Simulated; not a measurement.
**CH6ClNSi: molecular dynamics**

The plan is to follow the molecule's vibrations and see whether its bonds hold. The start is relaxed first. Runs: 150 steps of 1 fs at constant energy, with velocities drawn for 500 K; 150 steps of 1 fs at constant energy, with velocities drawn for 400 K. SMILES of the start: C[Si@H](N)Cl.

Program: an electronic-structure code. Level of theory: RKS PBE0-D4/6-31G*. These are calculated values, not measurements.

**1. The structure to begin with**

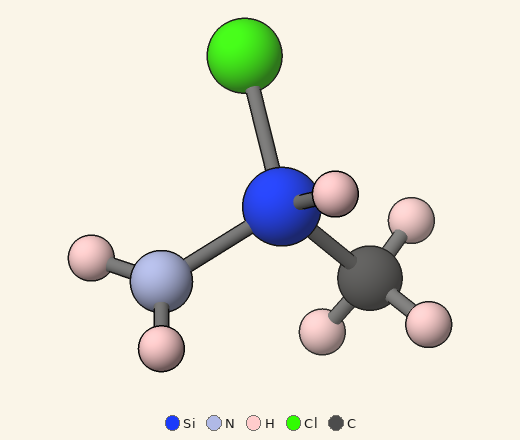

Start, viewed from a chosen angle; silicon blue, nitrogen light blue, hydrogen pink, chlorine green, carbon dark grey.

Coordinates:

```xyz
10

Si    0.0000    0.0000    0.0000
N     0.0000    0.0000    1.8200
H    -0.8770   -0.2713    2.3500
H     0.8770    0.2713    2.3500
Cl    2.0086    0.0000   -0.7093
C    -0.8808    1.5259   -0.6227
H    -1.9334    1.2723   -0.8671
H    -0.8624    2.3106    0.1622
H    -0.3704    1.9025   -1.5336
H    -0.6877   -1.1914   -0.4862
```

**2. Preparing the start**

input.yaml

```yaml
crystal:
  periodic: [false, false, false]
  atoms:
    - { symbol: Si, position_ang: [0.0, 0.0, 0.0] }
    - { symbol: "N", position_ang: [0.0, 0.0, 1.82] }
    - { symbol: H, position_ang: [-0.877, -0.2713, 2.35] }
    - { symbol: H, position_ang: [0.877, 0.2713, 2.35] }
    - { symbol: Cl, position_ang: [2.0086, 0.0, -0.7093] }
    - { symbol: C, position_ang: [-0.8808, 1.5259, -0.6227] }
    - { symbol: H, position_ang: [-1.9334, 1.2723, -0.8671] }
    - { symbol: H, position_ang: [-0.8624, 2.3106, 0.1622] }
    - { symbol: H, position_ang: [-0.3704, 1.9025, -1.5336] }
    - { symbol: H, position_ang: [-0.6877, -1.1914, -0.4862] }
basis:
  gaussian: { orbitals: "6-31G*" }
hamiltonian:
  xc: pbe0
  dispersion: d4
relax:
  f_tol: 0.02
  max_steps: 40
output:
  orbitals: {}
```

Started as:

```
> dft run input.yaml --threads 1 --pin off --max-ram 2048MiB --backend cpu --events-out ev --progress --plain --runs-dir out
```

Output, shortened:

```text
Warning: RAYON_NUM_THREADS=1 ignored (pool sized by the plan → 1); use --threads N
[...]
Functional definition: PBE0
[...]
894 factors; integrals over basis functions are off by at most 4.4e-4 eV
[...]
mean field -23015.55232253 eV, -845.8059473513 hartree, gradient 6.9e-5 eV, S^2 0.000000; 0 other end points of the search recorded, 0 dependent functions left out
[...]
reference -23015.55234524 eV, -845.8059481859 hartree; 25, 25 occupied and 55, 55 virtual orbitals, 894 factors
relax step   1: F+E_penalty+E_count = -23015.72916896 eV  Δ(F+E_penalty+E_count) = +0.000e0 eV  max|allowed force component| = 2.453e0 eV/Å  Δτ_max = 0.0000 Å  (25 SCF iters, accepted)
[...]
relax step   4: F+E_penalty+E_count = -23016.16784416 eV  Δ(F+E_penalty+E_count) = -3.365e-2 eV  max|allowed force component| = 3.021e-1 eV/Å  Δτ_max = 0.1999 Å  (27 SCF iters, accepted)
[...]
relax step   7: F+E_penalty+E_count = -23016.28422876 eV  Δ(F+E_penalty+E_count) = -5.923e-2 eV  max|allowed force component| = 1.643e-1 eV/Å  Δτ_max = 0.1999 Å  (27 SCF iters, accepted)
[...]
relax step  10: F+E_penalty+E_count = -23016.31465990 eV  Δ(F+E_penalty+E_count) = -1.354e-2 eV  max|allowed force component| = 9.991e-2 eV/Å  Δτ_max = 0.1000 Å  (27 SCF iters, accepted)
[...]
relax step  13: F+E_penalty+E_count = -23016.31840555 eV  Δ(F+E_penalty+E_count) = -4.765e-4 eV  max|allowed force component| = 1.302e-1 eV/Å  Δτ_max = 0.0148 Å  (22 SCF iters, accepted)
[...]
relax step  14: F+E_penalty+E_count = -23016.31864508 eV  Δ(F+E_penalty+E_count) = -2.395e-4 eV  max|allowed force component| = 6.773e-3 eV/Å  Δτ_max = 0.0156 Å  (22 SCF iters, accepted)
894 factors; integrals over basis functions are off by at most 4.2e-4 eV
mean field -23016.13857299 eV, -845.8274916585 hartree, gradient 1.3e-5 eV, S^2 0.000000; 1 other end points of the search recorded, 0 dependent functions left out
[...]
reference -23016.13859520 eV, -845.8274924747 hartree; 25, 25 occupied and 55, 55 virtual orbitals, 894 factors
Total energy: -23016.31866729 eV, -845.8341100017 hartree
Atom 0 at    -0.055515     0.005275     0.055311 Å, force    -0.002720    -0.002419     0.000602 eV/Å
Atom 1 at    -0.260100    -0.057706     1.758652 Å, force     0.003351     0.003194    -0.006773 eV/Å
Atom 2 at    -0.041316    -0.915101     2.248859 Å, force    -0.000133    -0.005076     0.004300 eV/Å
Atom 3 at    -0.004886     0.746088     2.318017 Å, force    -0.001923     0.002112     0.002450 eV/Å
Atom 4 at     1.944063    -0.030551    -0.570056 Å, force    -0.001863    -0.000010     0.000343 eV/Å
Atom 5 at    -0.798786     1.579673    -0.608870 Å, force    -0.000096     0.002971     0.001964 eV/Å
Atom 6 at    -1.871890     1.613500    -0.392970 Å, force     0.001408    -0.002387    -0.000789 eV/Å
Atom 7 at    -0.328619     2.457150    -0.151300 Å, force     0.001724     0.001393    -0.002552 eV/Å
Atom 8 at    -0.656293     1.653570    -1.691349 Å, force    -0.001249     0.000205     0.001476 eV/Å
Atom 9 at    -0.652757    -1.231998    -0.502995 Å, force     0.001501     0.000015    -0.001021 eV/Å
Dipole moment:    -0.320003     0.144015     0.344533 e Å
```

Run time: 72 s. Hardware: 1 thread of Arm Neoverse V1, shared host; peak memory 0.16 GiB.

Step by step:

| step | energy from step 1 (eV) | largest force component (eV/Å) |
| --- | --- | --- |
| 1 | 0.0000 | 2.4526 |
| 2 | -0.3252 | 1.2429 |
| 3 | -0.4050 | 0.4584 |
| 4 | -0.4387 | 0.3021 |
| 5 | -0.4748 | 0.6296 |
| 6 | -0.4958 | 0.7307 |
| 7 | -0.5551 | 0.1643 |
| 8 | -0.5720 | 0.2414 |
| 9x | -0.5680 | 0.7574 |
| 10 | -0.5855 | 0.0999 |
| 11 | -0.5888 | 0.0694 |
| 12x | -0.5863 | 0.2305 |
| 13 | -0.5892 | 0.1302 |
| 14 | -0.5895 | 0.0068 |

Step 1 is the start. 2 steps were tried and not accepted (9, 12; marked x where the table lists them).

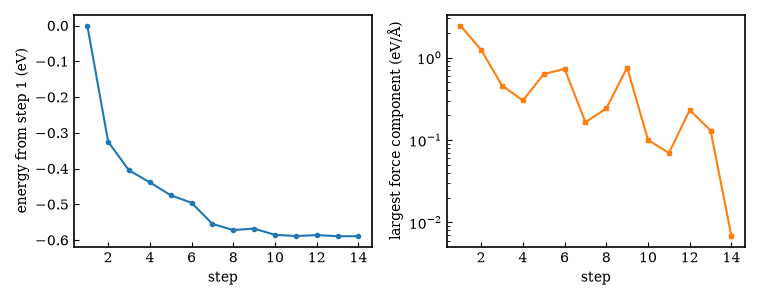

Energy and largest force along the relaxation.

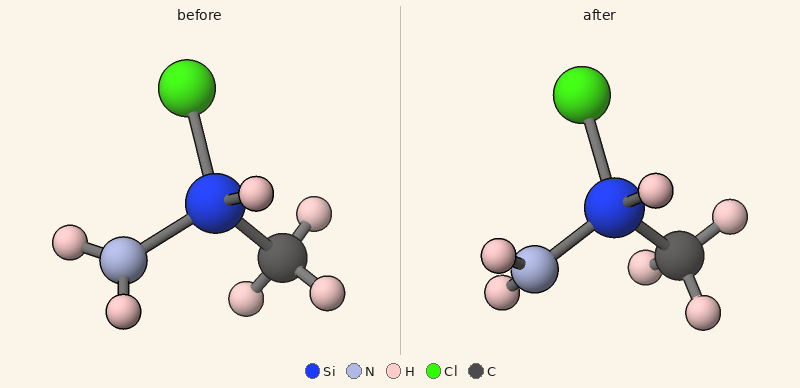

The structure before (left) and after (right), drawn at the same scale.

After: Bond lengths: Si1–N2 1.717 Å, N2–H3 1.012 Å, N2–H4 1.012 Å, Si1–Cl5 2.095 Å, Si1–C6 1.863 Å, C6–H7 1.095 Å, C6–H8 1.096 Å, C6–H9 1.094 Å, Si1–H10 1.483 Å. Angles (14 of 15 angles, heavy atoms first): N2–Si1–Cl5 114.2°, N2–Si1–C6 109.7°, Cl5–Si1–C6 106.8°, Si1–N2–H3 119.1°, Si1–N2–H4 119.3°, N2–Si1–H10 107.2°, Cl5–Si1–H10 104.9°, C6–Si1–H10 114.2°, Si1–C6–H7 110.3°, Si1–C6–H8 110.9°, Si1–C6–H9 111.0°, H3–N2–H4 110.5°, H7–C6–H8 108.3°, H7–C6–H9 108.7°.

**3. Run 1**

150 steps of 1 fs at constant energy, with velocities drawn for 500 K, from the relaxed start.

input.yaml

```yaml
crystal:
  periodic: [false, false, false]
  atoms:
    - { symbol: Si, position_ang: [-0.055515, 0.005275, 0.055311] }
    - { symbol: "N", position_ang: [-0.2601, -0.057706, 1.758652] }
    - { symbol: H, position_ang: [-0.041316, -0.915101, 2.248859] }
    - { symbol: H, position_ang: [-0.004886, 0.746088, 2.318017] }
    - { symbol: Cl, position_ang: [1.944063, -0.030551, -0.570056] }
    - { symbol: C, position_ang: [-0.798786, 1.579673, -0.60887] }
    - { symbol: H, position_ang: [-1.87189, 1.6135, -0.39297] }
    - { symbol: H, position_ang: [-0.328619, 2.45715, -0.1513] }
    - { symbol: H, position_ang: [-0.656293, 1.65357, -1.691349] }
    - { symbol: H, position_ang: [-0.652757, -1.231998, -0.502995] }
basis:
  gaussian: { orbitals: "6-31G*" }
hamiltonian:
  xc: pbe0
  dispersion: d4
md:
  timestep: 1.0
  n_steps: 150
  ensemble: nve
  temperature: 500.0
  initial_velocities: maxwell_boltzmann
  seed: 223766
```

Started as:

```
> dft run input.yaml --threads 1 --pin off --max-ram 2048MiB --backend cpu --events-out ev --progress --plain --runs-dir out
```

Output, shortened:

```text
Warning: RAYON_NUM_THREADS=1 ignored (pool sized by the plan → 1); use --threads N
[...]
Functional definition: PBE0
[...]
891 factors; integrals over basis functions are off by at most 4.1e-4 eV
[...]
mean field -23016.13856403 eV, -845.8274913289 hartree, gradient 7.1e-6 eV, S^2 0.000000; 0 other end points of the search recorded, 0 dependent functions left out
[...]
reference -23016.13858619 eV, -845.8274921433 hartree; 25, 25 occupied and 55, 55 virtual orbitals, 891 factors
md step     0: t =     0.00 fs  T =   500.0 K  F+E_penalty+E_count = -23016.31863611 eV  E_kin = 0.517040 eV  conserved = -23015.80159612 eV  (26 SCF iters)
[...]
md step    19: t =    19.00 fs  T =   315.7 K  F+E_penalty+E_count = -23016.11986545 eV  E_kin = 0.326448 eV  conserved = -23015.79341789 eV  (29 SCF iters, 3 dispersion substeps)
[...]
md step    38: t =    38.00 fs  T =   260.3 K  F+E_penalty+E_count = -23016.06216575 eV  E_kin = 0.269131 eV  conserved = -23015.79303482 eV  (26 SCF iters, 3 dispersion substeps)
[...]
md step    57: t =    57.00 fs  T =   313.4 K  F+E_penalty+E_count = -23016.11829037 eV  E_kin = 0.324069 eV  conserved = -23015.79422180 eV  (26 SCF iters, 3 dispersion substeps)
[...]
md step    74: t =    74.00 fs  T =   352.3 K  F+E_penalty+E_count = -23016.15861539 eV  E_kin = 0.364266 eV  conserved = -23015.79434982 eV  (28 SCF iters, 3 dispersion substeps)
md step    75: t =    75.00 fs  T =   322.5 K  F+E_penalty+E_count = -23016.12781746 eV  E_kin = 0.333520 eV  conserved = -23015.79429723 eV  (28 SCF iters, 3 dispersion substeps)
```

**4. The output, continued: dynamics from the start**

The log, continued, shortened:

```text
md step    76: t =    76.00 fs  T =   289.3 K  F+E_penalty+E_count = -23016.09463420 eV  E_kin = 0.299138 eV  conserved = -23015.79549667 eV  (27 SCF iters, 3 dispersion substeps)
[...]
md step    94: t =    94.00 fs  T =   265.6 K  F+E_penalty+E_count = -23016.07238740 eV  E_kin = 0.274694 eV  conserved = -23015.79769363 eV  (28 SCF iters, 3 dispersion substeps)
[...]
md step   112: t =   112.00 fs  T =   247.3 K  F+E_penalty+E_count = -23016.04940330 eV  E_kin = 0.255743 eV  conserved = -23015.79365999 eV  (28 SCF iters, 3 dispersion substeps)
[...]
md step   130: t =   130.00 fs  T =   229.9 K  F+E_penalty+E_count = -23016.03174086 eV  E_kin = 0.237760 eV  conserved = -23015.79398127 eV  (28 SCF iters, 3 dispersion substeps)
[...]
Atom 0 at    -0.101833    -0.085668     0.045238 Å, force     0.836809     1.859961    -1.146978 eV/Å
Atom 1 at    -0.213940     0.043701     1.713626 Å, force    -0.189187    -2.815702     1.379901 eV/Å
Atom 2 at     0.018186    -0.812698     2.235216 Å, force    -0.250036     0.345162    -0.346945 eV/Å
Atom 3 at    -0.056290     0.777713     2.357227 Å, force     0.114920     1.337545    -0.003556 eV/Å
Atom 4 at     1.943627     0.002636    -0.562214 Å, force    -0.417700    -0.264749     0.021232 eV/Å
Atom 5 at    -0.765778     1.567386    -0.569071 Å, force     0.455993    -0.143501    -0.263577 eV/Å
Atom 6 at    -1.837893     1.694800    -0.554669 Å, force    -0.582156    -0.165142     0.260826 eV/Å
Atom 7 at    -0.328506     2.318492     0.116029 Å, force    -0.072440    -0.119839    -0.404537 eV/Å
Atom 8 at    -0.461242     1.776152    -1.602204 Å, force     0.220099     0.088139     0.180196 eV/Å
Atom 9 at    -0.618898    -1.327268    -0.567056 Å, force    -0.116302    -0.121873     0.323438 eV/Å
Dipole moment:    -0.440339     0.023236     0.423861 e Å
```

Wall time 11 min (1 thread of Arm Neoverse V1, shared host); peak memory 0.16 GiB.

**5. Frames and traces**

One step in 8; energies are changes from step 0:

| time (fs) | T (K) | potential energy change (meV/atom) | total energy change (meV/atom) |
| --- | --- | --- | --- |
| 0.0 | 500 | 0.0 | 0.00 |
| 8.0 | 186 | 33.6 | 1.14 |
| 16.0 | 291 | 22.3 | 0.69 |
| 24.0 | 163 | 36.0 | 1.15 |
| 32.0 | 241 | 27.2 | 0.41 |
| 40.0 | 227 | 28.9 | 0.71 |
| 48.0 | 166 | 35.3 | 0.72 |
| 56.0 | 315 | 20.0 | 0.91 |
| 64.0 | 232 | 28.4 | 0.67 |
| 72.0 | 362 | 14.8 | 0.54 |
| 80.0 | 169 | 35.1 | 0.82 |
| 88.0 | 231 | 28.6 | 0.77 |
| 96.0 | 168 | 35.3 | 0.97 |
| 104.0 | 339 | 17.1 | 0.42 |
| 112.0 | 247 | 26.9 | 0.79 |
| 120.0 | 244 | 27.2 | 0.66 |
| 128.0 | 274 | 24.1 | 0.69 |
| 136.0 | 259 | 25.5 | 0.59 |
| 144.0 | 280 | 23.6 | 0.94 |
| 150.0 | 198 | 31.6 | 0.38 |

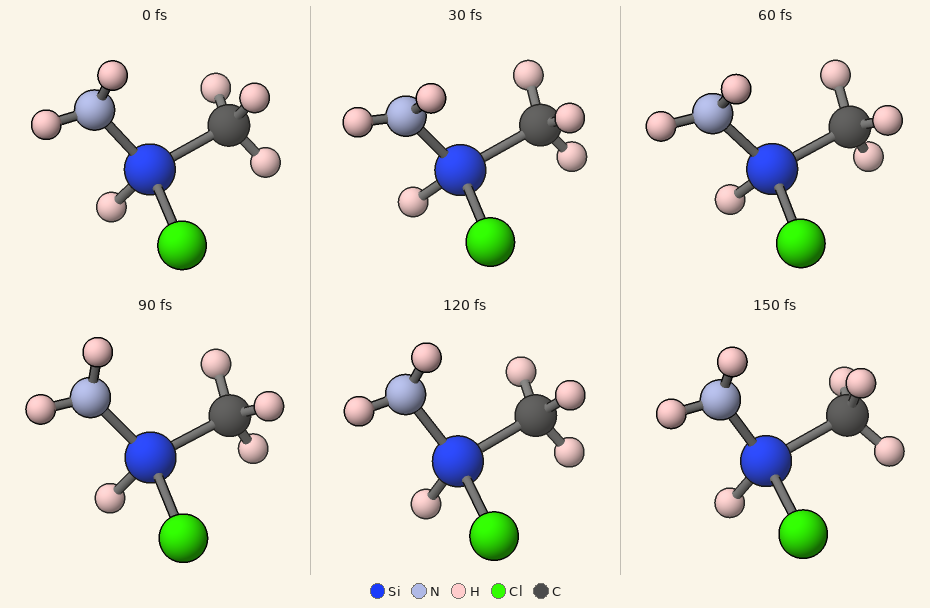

Six frames of the run, seen from a chosen angle. Sticks join atoms within a bonding distance in each frame.

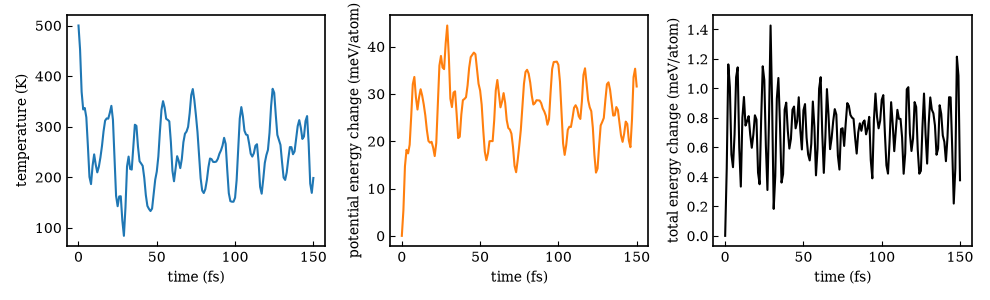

Traces against time; each panel has its own scale.

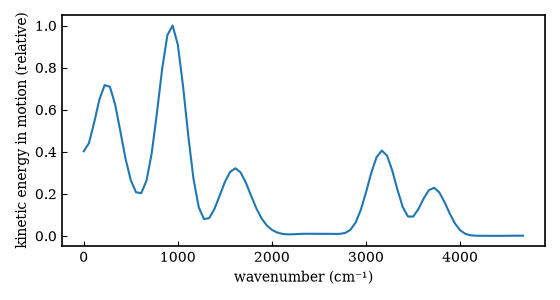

Power spectrum of the mass-weighted velocities; a run of 150 fs resolves no finer than about 440 cm⁻¹.

Maxima of the velocity power spectrum (cm⁻¹, relative height; resolution about 440 cm⁻¹): 220 (72), 950 (100), 1610 (32), 3170 (41), 3720 (23).

**6. Positions and forces**

Positions (Å) and forces (eV/Å):

```xyz
10
time_fs=19.0 T=316 dE=0.1988
Si   -0.119   -0.018    0.008    0.775   -0.101    0.701
N    -0.156   -0.056    1.737   -0.554    1.108   -1.078
H    -0.035   -0.908    2.224    0.269   -0.828    0.622
H     0.306    0.735    2.173   -0.066   -0.306    0.216
Cl    1.945   -0.016   -0.517   -0.476   -0.165   -0.277
C    -0.785    1.587   -0.614   -1.758   -0.927    0.800
H    -1.808    1.782   -0.230    0.415   -0.228    0.054
H    -0.181    2.392   -0.316    1.056    1.313    0.340
H    -0.891    1.571   -1.667    0.159    0.084   -1.421
H    -0.806   -1.218   -0.546    0.179    0.050    0.043
10
time_fs=38.0 T=260 dE=0.2565
Si   -0.097   -0.023    0.006   -0.256    0.627   -0.274
N    -0.119   -0.060    1.715   -0.781    1.776   -0.821
H    -0.034   -0.964    2.060    0.366   -1.763    1.296
H     0.406    0.650    2.218   -0.118   -0.397    0.039
Cl    1.913   -0.016   -0.490    0.516   -0.061   -0.588
C    -0.807    1.610   -0.649   -1.071   -0.570    1.158
H    -1.742    1.916   -0.099    0.804   -0.445   -0.326
H    -0.063    2.366   -0.449    0.354    0.506   -0.137
H    -1.068    1.589   -1.696    0.159    0.005   -0.567
H    -0.680   -1.292   -0.548    0.026    0.322    0.219
10
time_fs=56.0 T=315 dE=0.2000
Si   -0.068    0.026    0.015   -0.221   -0.713    1.214
N    -0.179   -0.102    1.756   -0.341    2.478   -1.668
H    -0.068   -0.982    2.156    0.362   -1.675    0.963
H     0.287    0.651    2.264   -0.179   -0.527    0.097
Cl    1.920   -0.023   -0.515    0.571   -0.081   -0.436
C    -0.803    1.577   -0.648    0.372    0.977   -0.878
H    -1.687    1.804   -0.042   -0.057    0.170   -0.143
H    -0.081    2.455   -0.624   -0.913   -0.999   -0.043
H    -1.122    1.395   -1.714    0.277    0.330    0.950
H    -0.753   -1.186   -0.514    0.129    0.040   -0.057
10
time_fs=75.0 T=323 dE=0.1908
Si   -0.050    0.037    0.093    0.191    0.822   -1.281
N    -0.286   -0.104    1.768   -0.327    0.520   -0.603
H    -0.079   -1.018    2.080    0.227   -0.942    0.936
H    -0.074    0.624    2.427    0.141    0.069    0.188
Cl    1.970   -0.036   -0.577   -0.419    0.121    0.274
C    -0.844    1.590   -0.649    2.121   -0.152   -1.224
H    -1.723    1.865   -0.139   -1.324    0.381    0.693
H    -0.157    2.470   -0.719   -0.399   -0.593    0.326
H    -1.076    1.352   -1.708   -0.106    0.028    0.470
H    -0.614   -1.146   -0.585   -0.106   -0.253    0.220
10
time_fs=94.0 T=266 dE=0.2462
Si   -0.027    0.053    0.095    0.005   -1.448    0.702
N    -0.361   -0.117    1.810    0.175    0.795   -1.563
H    -0.225   -0.956    2.341    0.173   -0.364   -0.019
H    -0.369    0.698    2.382    0.115    0.522    0.619
Cl    1.987   -0.036   -0.618   -0.615    0.224    0.409
C    -0.829    1.571   -0.635    1.003   -0.316    0.060
H    -1.732    1.771   -0.112   -1.081    0.236    0.424
H    -0.190    2.438   -0.576    0.412    0.477    0.297
H    -1.014    1.459   -1.691   -0.270   -0.360   -0.519
H    -0.573   -1.269   -0.333    0.083    0.233   -0.409
10
time_fs=112.0 T=247 dE=0.2692
Si   -0.006   -0.011    0.107   -0.411    0.772   -1.559
N    -0.386   -0.021    1.747    0.233   -2.124    0.446
H    -0.151   -0.857    2.267   -0.106   -0.247   -0.015
H    -0.309    0.722    2.382    0.121    1.591    0.517
Cl    1.957   -0.019   -0.620    0.191    0.003    0.373
C    -0.774    1.549   -0.569   -1.722   -0.301    0.264
H    -1.840    1.677   -0.153    1.499   -0.181   -0.549
H    -0.213    2.450   -0.370    0.283    0.407    0.144
H    -0.859    1.432   -1.652   -0.026    0.160   -0.132
H    -0.545   -1.190   -0.631   -0.062   -0.078    0.510
10
time_fs=131.0 T=199 dE=0.3204
Si   -0.034   -0.048    0.041   -0.379   -0.537    1.295
N    -0.337   -0.015    1.763    0.206   -0.532   -0.192
H    -0.144   -0.664    2.526   -0.038   -0.553   -0.959
H    -0.069    0.846    2.158    0.164    1.672    0.477
Cl    1.938    0.000   -0.593    0.322   -0.166   -0.025
C    -0.741    1.552   -0.565   -1.722    0.098    0.325
H    -1.843    1.603   -0.250    1.434    0.014   -0.389
H    -0.195    2.335   -0.009   -0.198    0.037   -0.451
H    -0.699    1.703   -1.657    0.227    0.077    0.421
H    -0.620   -1.345   -0.332   -0.015   -0.111   -0.501
10
time_fs=150.0 T=198 dE=0.3157
Si   -0.102   -0.086    0.045    0.837    1.860   -1.147
N    -0.214    0.044    1.714   -0.189   -2.816    1.380
H     0.018   -0.813    2.235   -0.250    0.345   -0.347
H    -0.056    0.778    2.357    0.115    1.337   -0.004
Cl    1.944    0.003   -0.562   -0.418   -0.265    0.021
C    -0.766    1.567   -0.569    0.456   -0.143   -0.264
H    -1.838    1.695   -0.555   -0.582   -0.165    0.261
H    -0.329    2.318    0.116   -0.072   -0.120   -0.405
H    -0.461    1.776   -1.602    0.220    0.088    0.180
H    -0.619   -1.327   -0.567   -0.116   -0.122    0.323
```

On run 1: The temperature starts at 500 K and averages 247 K in the second half, where it ranges from 151 to 375 K. About half is expected from a start at a minimum: kinetic energy passes into potential energy until both shares match. The total energy strays from its start by at most 1.43 meV/atom, 5.5 % of the mean kinetic energy, which is poor: the step of 1 fs is too long for the fastest motion. No bond forms or breaks.

**7. Run 2**

150 steps of 1 fs at constant energy, with velocities drawn for 400 K, starting from the last frame of an earlier run, with new velocities.

input.yaml

```yaml
crystal:
  periodic: [false, false, false]
  atoms:
    - { symbol: Si, position_ang: [-0.101833, -0.085668, 0.045238] }
    - { symbol: "N", position_ang: [-0.21394, 0.043701, 1.713626] }
    - { symbol: H, position_ang: [0.018186, -0.812698, 2.235216] }
    - { symbol: H, position_ang: [-0.05629, 0.777713, 2.357227] }
    - { symbol: Cl, position_ang: [1.943627, 0.002636, -0.562214] }
    - { symbol: C, position_ang: [-0.765778, 1.567386, -0.569071] }
    - { symbol: H, position_ang: [-1.837893, 1.6948, -0.554669] }
    - { symbol: H, position_ang: [-0.328506, 2.318492, 0.116029] }
    - { symbol: H, position_ang: [-0.461242, 1.776152, -1.602204] }
    - { symbol: H, position_ang: [-0.618898, -1.327268, -0.567056] }
basis:
  gaussian: { orbitals: "6-31G*" }
hamiltonian:
  xc: pbe0
  dispersion: d4
md:
  timestep: 1.0
  n_steps: 150
  ensemble: nve
  temperature: 400.0
  initial_velocities: maxwell_boltzmann
  seed: 451648
```

Started as:

```
> dft run input.yaml --threads 1 --pin off --max-ram 2048MiB --backend cpu --events-out ev --progress --plain --runs-dir out
```

Output, shortened:

```text
Warning: RAYON_NUM_THREADS=1 ignored (pool sized by the plan → 1); use --threads N
[...]
Functional definition: PBE0
[...]
891 factors; integrals over basis functions are off by at most 4.5e-4 eV
[...]
mean field -23015.82059748 eV, -845.8158062740 hartree, gradient 7.0e-6 eV, S^2 0.000000; 0 other end points of the search recorded, 0 dependent functions left out
[...]
reference -23015.82061995 eV, -845.8158070996 hartree; 25, 25 occupied and 55, 55 virtual orbitals, 891 factors
md step     0: t =     0.00 fs  T =   400.0 K  F+E_penalty+E_count = -23016.00296929 eV  E_kin = 0.413632 eV  conserved = -23015.58933729 eV  (26 SCF iters)
[...]
md step    19: t =    19.00 fs  T =   305.9 K  F+E_penalty+E_count = -23015.90216309 eV  E_kin = 0.316280 eV  conserved = -23015.58588286 eV  (29 SCF iters, 3 dispersion substeps)
[...]
md step    38: t =    38.00 fs  T =   307.3 K  F+E_penalty+E_count = -23015.90693412 eV  E_kin = 0.317799 eV  conserved = -23015.58913560 eV  (27 SCF iters, 3 dispersion substeps)
[...]
md step    57: t =    57.00 fs  T =   424.6 K  F+E_penalty+E_count = -23016.03069791 eV  E_kin = 0.439096 eV  conserved = -23015.59160210 eV  (28 SCF iters, 3 dispersion substeps)
[...]
md step    74: t =    74.00 fs  T =   320.3 K  F+E_penalty+E_count = -23015.92047308 eV  E_kin = 0.331182 eV  conserved = -23015.58929150 eV  (28 SCF iters, 3 dispersion substeps)
md step    75: t =    75.00 fs  T =   361.0 K  F+E_penalty+E_count = -23015.96340278 eV  E_kin = 0.373332 eV  conserved = -23015.59007082 eV  (28 SCF iters, 3 dispersion substeps)
```

(Continued in part 2 of 2.)
